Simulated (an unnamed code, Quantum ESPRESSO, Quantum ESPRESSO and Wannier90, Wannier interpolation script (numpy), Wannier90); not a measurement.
**2H MoSe2 monolayer: intrinsic spin Hall effect**

Wanted: a Wannier model of 2H MoSe2 monolayer with spin–orbit coupling and its spin Hall conductivity.

Program: Quantum ESPRESSO and Wannier90. Level of theory: PBE, plane waves, spinors with spin–orbit coupling; Wannier interpolation. Results are calculated unless marked as measured.

## (1) Set-up

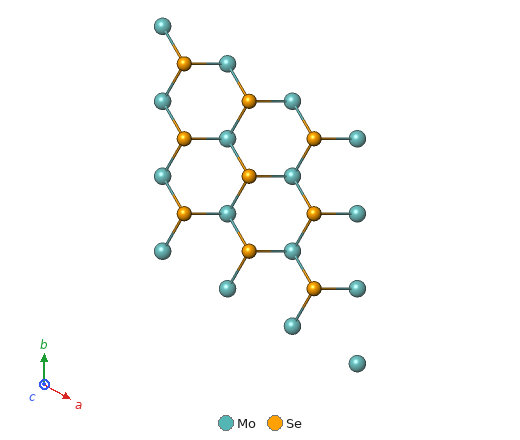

The starting structure, seen from above (molybdenum teal, selenium orange). 3×3×1 cells are drawn. Bonds to atoms that aren't drawn are left out. Some periodic images of atoms are drawn too.

The cell holds 3 atoms: 1 Mo and 2 Se. Cell: a = 3.491 Å, b = 3.491 Å, c = 16.550 Å, α = 90.0°, β = 90.0°, γ = 120.0°. own sheet built from covalent radii, 13 A of vacuum; start for a relaxation. Vacuum lies along c.

 

## (2) Coarse relaxation

The built sheet is only a guess, so atoms and in-plane cell are relaxed first, cheaply: no spin–orbit coupling and a coarse mesh. The height of the cell is held.

File input.yaml:

```yaml
crystal:
  lattice:
    - [3.49076, 0.0, 0.0]
    - [-1.74538, 3.023087, 0.0]
    - [0.0, 0.0, 16.55]
  atoms:
    - { symbol: Mo, position: [0.0, 0.0, 0.5] }
    - { symbol: Se, position: [0.33333333, 0.66666667, 0.60721453] }
    - { symbol: Se, position: [0.33333333, 0.66666667, 0.39278547] }
kpoints:
  mp_grid: { grid: [6, 6, 1] }
scf:
  occupations: { method: fermi_dirac, width: 0.05 }
  max_iter: 100
  lower_state_search: "off"
hamiltonian:
  xc: pbe
  pseudopotentials: { kind: paw, paw: { folder: soft_1 } }
relax:
  adjacent_minimum: "off"
  f_tol: 0.05
  max_steps: 40
  cell: { fix: [c, alpha, beta] }
```

Run with:

```sh
$ dft run input.yaml --threads 4 --pin off --max-ram 10240MiB --backend cpu --events-out ev --progress --plain --runs-dir out
```

Numbers of over 12 decimals in the logs are rounded to 6 here.

Output:

```text
Engine: dft, aarch64-unknown-linux-gnu
Pseudopotentials: kind: paw
Pseudopotential: Mo, paw, valence charge 14, recommended cutoff 420 eV (normal), soft_1/Mo.paw
Pseudopotential: Se, paw, valence charge 16, recommended cutoff 420 eV (normal), soft_1/Se.paw
Functional definition: PBE
  parameter kappa = 0.804
  parameter beta = 0.066725
  exchange = pbe_x(kappa = kappa, mu = beta*pi^2/3)
[...]
F+E_penalty+E_count = -15896.28062149 eV   max|allowed force component| = 8.693e-3 eV/Å   (the final SCF, on the basis selected at the relaxed cell)
  cell:  # Å, volume = 157.9216 Å³
    - [3.319376, -1.9027426675391637e-17, 0]
    - [-1.659688, 2.874664, 0]
    - [0, 0, 16.55]
  atoms:
    - { symbol: Mo, position: [3.7007434429898756e-17, 3.2895496857430804e-17, 0.5] }
    - { symbol: Se, position: [0.333333, 0.666667, 0.600822] }
    - { symbol: Se, position: [0.333333, 0.666667, 0.399178] }
[key lines of the parts left out:]
SCF converged after 7 iterations
Free energy (F): -15896.280621 eV
Fermi energy:    1.934044 eV
P = ⅓ Tr σ = 0.0192 GPa (0.192 kbar)
```

It took 4.4 s on 4 threads of Arm Neoverse V2, shared host; peak memory 0.42 GiB; 14 s of CPU time.

The steps of the relaxation:

```tsv
step	energy less that of the first step (eV)	largest force component (eV/Å)	pressure (GPa)	volume (Å³)
1	0.0000	1.9984	-5.61	174.65
2	-0.4108	0.9105	0.00	168.27
3	-0.5307	0.1293	0.20	155.37
4	-0.5370	0.0315	-0.11	158.23
5	-0.5371	0.0082	0.02	157.92
6*	-0.5363	0.0087	0.02	157.92
```

Relaxation steps marked * repeat the geometry before them on a plane-wave basis chosen anew for their cell, so energy and pressure can jump there.

The run keeps the 12 symmetry operations that it works with, so distortions that break them were not tested.

```tsv
cell as run	before	after	change
a (Å)	3.491	3.319	-4.9 %
b (Å)	3.491	3.319	-4.9 %
```

The atoms that moved most (Å, along periodic axes as changes of fractional coordinates times the final cell, across vacuum about the mean position):

```tsv
atom	dx	dy	dz	length
Se2	0.000	0.000	-0.106	0.106
Se3	0.000	0.000	0.106	0.106
```

Final coordinates:

```xyz
3
Lattice="3.3194 0.0000 0.0000 -1.6597 2.8747 0.0000 0.0000 0.0000 16.5500" Properties=species:S:1:pos:R:3
Mo    0.0000    0.0000    8.2750
Se    0.0000    1.9164    9.9436
Se    0.0000    1.9164    6.6064
```

## (3) Relaxation

A finer mesh and a tighter force limit finish the relaxation; a new start also renews the basis for the changed cell.

input.yaml, the sections that differ from step 2:

```yaml
crystal:
  lattice:
    - [3.3193762699, 0.0, 0.0]
    - [-1.6596881349, 2.8746641744, 0.0]
    - [0.0, 0.0, 16.55]
  atoms:
    - { symbol: Mo, position: [0.0, 0.0, 0.5] }
    - { symbol: Se, position: [0.3333333333, 0.6666666667, 0.6008222142] }
    - { symbol: Se, position: [0.3333333333, 0.6666666667, 0.3991777858] }
kpoints:
  mp_grid: { grid: [8, 8, 1] }
relax:
  adjacent_minimum: "off"
  f_tol: 0.01
  max_steps: 60
  cell: { fix: [c, alpha, beta] }
# scf, hamiltonian: as in step 2
```

Output:

```text
[...]
Crystal: 3 atoms, lattice volume = 157.922 Å³
Basis set: ecut = 420 eV, 3163 PW (Γ), exchange–correlation on 48×48×240 points (8 copies of the dense FFT grid, shifted against one another)
Bands: 28, of which v1, the nominal top of the filled ones, is band 23 counted from 1 (22 counted from 0)
Symmetry: 12 space group operations
[...]
k-points: 10 of 64 (time reversal used)
[...]
P = ⅓ Tr σ = 0.0165 GPa (0.165 kbar)
--- Relaxed structure (1 steps of the walk, 1 accepted, 1 SCFs on fresh bases) ---
[...]
cell:  # Å, volume = 157.9216 Å³
    - [3.319376, -2.886747149350873e-11, 0.0]
    - [-1.659688, 2.874664, 0.0]
    - [0.0, 0.0, 16.55]
  atoms:
    - { symbol: Mo, position: [0.0, -2.8783559898885975e-17, 0.5] }
    - { symbol: Se, position: [0.333333, 0.666667, 0.600822] }
    - { symbol: Se, position: [0.333333, 0.666667, 0.399178] }
[key lines of the parts left out:]
SCF converged after 6 iterations
Free energy (F): -15896.281582 eV
Fermi energy:    1.944848 eV
```

Elapsed: 1.8 s, on 4 threads; peak memory 0.42 GiB.

Little changed from the start: no atom moved by 0.005 Å and no cell edge by 0.1 %.

The relaxations use PAW potentials, the runs below norm-conserving ones.

## (4) The state with spin–orbit coupling

Without spin–orbit coupling the spin Hall conductivity of a non-magnetic crystal vanishes, so the run uses two-component states. It also sets the energy scale for the windows of the Wannier step.

File scf.in:

```
&control
  calculation = 'scf', prefix = 'w', outdir = './tmp', pseudo_dir = './pseudo'
/
&system
  ibrav = 0, nat = 3, ntyp = 2
  ecutwfc = 73
  occupations = 'smearing', smearing = 'fd', degauss = 0.003675
  nbnd = 59
  noncolin = .true., lspinorb = .true.
/
&electrons
  conv_thr = 1e-09, mixing_beta = 0.4, mixing_mode = 'plain', electron_maxstep = 100
/
CELL_PARAMETERS angstrom
 3.31937627 -0.00000000 0.00000000
 -1.65968813 2.87466417 0.00000000
 0.00000000 0.00000000 16.55000000
ATOMIC_SPECIES
 Mo 1.0 Mo.upf
 Se 1.0 Se.upf
ATOMIC_POSITIONS crystal
 Mo 0.00000000 -0.00000000 0.50000000
 Se 0.33333333 0.66666667 0.60082221
 Se 0.33333333 0.66666667 0.39917779
K_POINTS automatic
 7 7 1 0 0 0
```

Run with:

```sh
$ OMP_NUM_THREADS=1 mpirun -n 4 pw.x -nk 4 -in scf.in > scf.out
```

Output:

```text
[excerpt: banner, timings and solver notes left out]
Program PWSCF v.7.5 starts
     bravais-lattice index     =            0
     lattice parameter (alat)  =       6.2727  a.u.
     unit-cell volume          =    1065.7079 (a.u.)^3
     number of atoms/cell      =            3
     number of atomic types    =            2
     number of electrons       =        46.00
     number of Kohn-Sham states=           59
     kinetic-energy cutoff     =      73.0000  Ry
     charge density cutoff     =     292.0000  Ry
     scf convergence threshold =      1.0E-09
     mixing beta               =       0.4000
     number of iterations used =            8  plain     mixing
     Exchange-correlation= PBE
                           (   1   4   3   4   0   0   0)
     Non magnetic calculation with spin-orbit
     celldm(1)=   6.272712  celldm(2)=   0.000000  celldm(3)=   0.000000
     celldm(4)=   0.000000  celldm(5)=   0.000000  celldm(6)=   0.000000
     crystal axes: (cart. coord. in units of alat)
               a(1) = (   1.000000  -0.000000   0.000000 )
               a(2) = (  -0.500000   0.866025   0.000000 )
               a(3) = (   0.000000   0.000000   4.985876 )
     reciprocal axes: (cart. coord. in units 2 pi/alat)
               b(1) = (  1.000000  0.577350 -0.000000 )
               b(2) = (  0.000000  1.154701 -0.000000 )
               b(3) = ( -0.000000 -0.000000  0.200567 )
     PseudoPot. # 1 for Mo read from file:
     ./pseudo/Mo.upf
     Pseudo is Norm-conserving + core correction, Zval = 14.0
     Generated using ONCVPSP code by D. R. Hamann
     PseudoPot. # 2 for Se read from file:
     ./pseudo/Se.upf
     Pseudo is Norm-conserving + core correction, Zval = 16.0
     Generated using ONCVPSP code by D. R. Hamann
     atomic species   valence    mass     pseudopotential
     Mo               14.00     1.00000     Mo( 1.00)
     Se               16.00     1.00000     Se( 1.00)
     12 Sym. Ops. (no inversion) found
   Cartesian axes
     site n.     atom                  positions (alat units)
         1        Mo     tau(   1) = (   0.0000000   0.0000000   2.4929382  )
         2        Se     tau(   2) = (  -0.0000000   0.5773503   2.9956253  )
         3        Se     tau(   3) = (  -0.0000000   0.5773503   1.9902511  )
     number of k points=     8  Fermi-Dirac smearing, width (Ry)=  0.0037
                       cart. coord. in units 2pi/alat
        k(    1) = (   0.0000000   0.0000000   0.0000000), wk =   0.0204082
[... cut ...]
    -3.3773  -3.3737  -2.7264  -2.6436  -2.1451  -2.1377  -1.4787  -1.4159
    -0.4730  -0.3979   0.0379   0.1272   0.8877   1.0221   3.2860   3.3308
     3.6867   3.7161   4.2580   4.3141   5.4615   5.4718   8.3119   8.3306
     8.8229   8.8597   8.9124
          k = 0.1429 0.5774 0.0000 ( 11204 PWs)   bands (ev):
   -59.2676 -59.2676 -46.4251 -46.4247 -46.4246 -46.4244 -46.3777 -46.3774
   -46.3767 -46.3760 -45.5405 -45.5401 -45.5400 -45.5399 -45.5021 -45.5015
   -45.5012 -45.5007 -45.4793 -45.4791 -45.4775 -45.4770 -35.1236 -35.1131
   -32.6918 -32.6795 -32.5923 -32.5903 -10.8446 -10.8183 -10.6659 -10.6640
    -3.8164  -3.7870  -3.2818  -3.2032  -2.1794  -2.1741  -1.4405  -1.3483
    -0.5217  -0.5149  -0.2753  -0.2747   1.1763   1.3183   3.3625   3.3958
     3.9371   4.0662   4.7306   4.7486   5.3670   5.4120   7.2579   7.2867
     9.7638   9.7675   9.8226
          k = 0.2857 0.4949 0.0000 ( 11198 PWs)   bands (ev):
   -59.2667 -59.2667 -46.4252 -46.4246 -46.4245 -46.4243 -46.3776 -46.3772
   -46.3769 -46.3759 -45.5406 -45.5400 -45.5399 -45.5398 -45.5025 -45.5015
   -45.5011 -45.5005 -45.4792 -45.4789 -45.4776 -45.4769 -35.1280 -35.1128
   -32.6839 -32.6591 -32.6162 -32.6121 -10.7750 -10.7363 -10.6117 -10.6091
    -3.3832  -3.2820  -3.2629  -3.2189  -2.0195  -2.0110  -1.7332  -1.7042
    -1.5442  -1.3940  -0.3916  -0.3720   1.2694   1.4330   3.1794   3.1800
     4.1642   4.1885   4.2311   4.3633   5.7088   5.7761   8.0027   8.0467
     8.8446   8.9111  10.0342
     the Fermi energy is     2.2835 ev
!    total energy              =    -625.54806729 Ry
     estimated scf accuracy    <          5.8E-11 Ry
     smearing contrib. (-TS)   =      -0.00000000 Ry
     internal energy E=F+TS    =    -625.54806729 Ry
     The total energy is F=E-TS. E is the sum of the following terms:
     one-electron contribution =   -2218.89943792 Ry
     hartree contribution      =    1106.48521501 Ry
     xc contribution           =    -117.46931463 Ry
     ewald contribution        =     604.33547026 Ry
     convergence has been achieved in  11 iterations
     XML data file, charge density, pseudopotentials, collected wavefunctions
     Called by init_run:
     Called by electrons:
     Called by c_bands:
     Called by *egterg:
     Called by h_psi:
     General routines
     Parallel routines
=------------------------------------------------------------------------------=
   JOB DONE.
=------------------------------------------------------------------------------=
=------------------------------------------------------------------------------=
   JOB DONE.
=------------------------------------------------------------------------------=
```

Read from the output:

* Fermi energy: 2.284 eV

The run, held to time reversal, converged; its Fermi energy lies at 2.28 eV on this program's zero.

## (5) Reference path

A path that lies mostly off the mesh serves as the test of the interpolation.

File bands.in:

```
&control
  calculation = 'bands', prefix = 'w', outdir = './tmp', pseudo_dir = './pseudo', verbosity = 'low'
/
&system
  ibrav = 0, nat = 3, ntyp = 2
  ecutwfc = 73
  occupations = 'smearing', smearing = 'fd', degauss = 0.003675
  nbnd = 59
  noncolin = .true., lspinorb = .true.
/
&electrons
  conv_thr = 1e-09, mixing_beta = 0.4, mixing_mode = 'plain', electron_maxstep = 100, diago_full_acc = .true.
/
CELL_PARAMETERS angstrom
 3.31937627 -0.00000000 0.00000000
 -1.65968813 2.87466417 0.00000000
 0.00000000 0.00000000 16.55000000
ATOMIC_SPECIES
 Mo 1.0 Mo.upf
 Se 1.0 Se.upf
ATOMIC_POSITIONS crystal
 Mo 0.00000000 -0.00000000 0.50000000
 Se 0.33333333 0.66666667 0.60082221
 Se 0.33333333 0.66666667 0.39917779
K_POINTS crystal_b
4
 0.00000000 0.00000000 0.00000000 10
 0.50000000 0.00000000 0.00000000 10
 0.33333333 0.33333333 0.00000000 10
 0.00000000 0.00000000 0.00000000 10
```

Run with:

```sh
$ OMP_NUM_THREADS=1 mpirun -n 4 pw.x -nk 4 -in bands.in > bands.out
```

Output:

```text
[excerpt: banner, timings and solver notes left out]
[banner, memory and clock lines left out]
     bravais-lattice index     =            0
     lattice parameter (alat)  =       6.2727  a.u.
     unit-cell volume          =    1065.7079 (a.u.)^3
     number of atoms/cell      =            3
     number of atomic types    =            2
     number of electrons       =        46.00
     number of Kohn-Sham states=           59
     kinetic-energy cutoff     =      73.0000  Ry
     charge density cutoff     =     292.0000  Ry
     Exchange-correlation= PBE
[...]
-46.3769 -46.3769 -45.5432 -45.5432 -45.5426 -45.5426 -45.5020 -45.5020
   -45.5001 -45.5001 -45.4794 -45.4794 -45.4792 -45.4792 -35.0478 -35.0478
   -32.6053 -32.6053 -32.4874 -32.4874 -12.6366 -12.6366 -11.6346 -11.6346
    -3.8319  -3.8319  -0.6464  -0.6464  -0.6058  -0.6058  -0.2549  -0.2549
     0.2669   0.2669   0.4658   0.4658   1.2963   1.2963   4.2231   4.2231
     4.4872   4.4872   4.4889   4.4889   4.7040   4.7040   6.1427   6.1427
     6.6881   6.6881   7.2530
     XML data file, pseudopotentials, collected wavefunctions
```

Hardware: 4 MPI ranks.

## (6) Non-self-consistent run

This interface needs every point of a uniform mesh, without symmetry, and many empty states for the outer window.

File nscf.in:

```
&control
  calculation = 'nscf', prefix = 'w', outdir = './tmp', pseudo_dir = './pseudo', verbosity = 'low'
/
&system
  ibrav = 0, nat = 3, ntyp = 2
  ecutwfc = 73
  occupations = 'smearing', smearing = 'fd', degauss = 0.003675
  nbnd = 122
  noncolin = .true., lspinorb = .true.
  nosym = .true., noinv = .true.
/
&electrons
  conv_thr = 1e-09, mixing_beta = 0.4, mixing_mode = 'plain', electron_maxstep = 100, diago_full_acc = .true.
/
CELL_PARAMETERS angstrom
 3.31937627 -0.00000000 0.00000000
 -1.65968813 2.87466417 0.00000000
 0.00000000 0.00000000 16.55000000
ATOMIC_SPECIES
 Mo 1.0 Mo.upf
 Se 1.0 Se.upf
ATOMIC_POSITIONS crystal
 Mo 0.00000000 -0.00000000 0.50000000
 Se 0.33333333 0.66666667 0.60082221
 Se 0.33333333 0.66666667 0.39917779
K_POINTS crystal
25
 0.0000000000 0.0000000000 0.0000000000 0.04000000
 0.0000000000 0.2000000000 0.0000000000 0.04000000
 0.0000000000 0.4000000000 0.0000000000 0.04000000
 ... (the rest of the uniform mesh)
```

Run with:

```sh
$ OMP_NUM_THREADS=1 mpirun -n 4 pw.x -nk 4 -in nscf.in > nscf.out
```

Output:

```text
[excerpt: banner, timings and solver notes left out]
[banner, memory and clock lines left out]
     bravais-lattice index     =            0
     lattice parameter (alat)  =       6.2727  a.u.
     unit-cell volume          =    1065.7079 (a.u.)^3
     number of atoms/cell      =            3
     number of atomic types    =            2
     number of electrons       =        46.00
     number of Kohn-Sham states=          122
     kinetic-energy cutoff     =      73.0000  Ry
     charge density cutoff     =     292.0000  Ry
[...]
17.0019  17.0092  17.0886  17.0947  17.3430  17.3437  17.6152  17.6244
    18.9109  18.9231  19.4624  19.4770  19.6790  19.7206  20.0284  20.0331
    20.2953  20.3059  21.0503  21.0812  21.5797  21.5849  22.0332  22.0655
    22.0912  22.0917  22.6213  22.6421  22.7948  22.8013  23.6634  23.6729
    24.0739  24.1186
     the Fermi energy is     2.2776 ev
     (compare with:     2.2835 eV, computed in scf)
     XML data file, pseudopotentials, collected wavefunctions
```

## (7) Overlaps, projections and spin matrices

Overlaps between neighbouring points give spreads and the position operator; the spin matrices serve the spin current.

File pw2wan.in:

```
&inputpp
  outdir = './tmp', prefix = 'w', seedname = 'w'
  write_mmn = .true., write_amn = .true., write_spn = .true., spn_formatted = .true.
/
```

Run with:

```sh
$ OMP_NUM_THREADS=1 mpirun -n 4 pw2wannier90.x -in pw2wan.in > pw2wannier90.out
```

Output:

```text
[excerpt: banner, timings and solver notes left out]
[banner, memory and clock lines left out]
     Reading nscf_save data
     ./tmp/w.save/
     IMPORTANT: XC functional enforced from input :
     Exchange-correlation= PBE
                           (   1   4   3   4   0   0   0)
     Any further DFT definition will be discarded
     Please, verify this is what you really want
     Reading collected, re-writing distributed wavefunctions
      Spin CASE ( non-collinear )
  Wannier mode is: standalone
  -----------------
  *** Reading nnkp
  -----------------
[...]
0.000000    0.000000    2.492938  2  1  1    1.000000
[... cut ...]
  *** Compute  A projections
  Number of local k points =       25
  AMN calculated
  ---------------
  *** Compute  M
  ---------------
  Number of local k points =       25
  MMN calculated
  ------------------
  *** Compute  Spin
  ------------------
  Number of local k points =       25
  SPIN calculated
  *** Orbital terms are not computed
  *** SHC terms are not computed
  ----------------
  *** Write bands
  ----------------
  *** Plot info is not printed
  *** Parity info is not printed
  ------------
  *** Stop pp
  ------------
     Internal routines:
     Internal routines:
```

[end of part 1 of 3]

[Logs and program files are shortened in this print: banners, set-up blocks, solver, clock and traceback lines can be left out without a mark of their own.]

[Logs are printed without paths, hosts, clocks, repeated set-up lines and the standing remarks that a program may print on its own settings, such as how far it seeks lower states.]

[Hosts, paths, dates, database ids (printed as entryN), source tags and the programs' standing remarks are cut or masked in the printed files.]

[Where a cell is said to come from a database of computed structures, the database is the Materials Project.]

[Lattice constants of own cells that a recipe calls measured were typed without a cited source.]
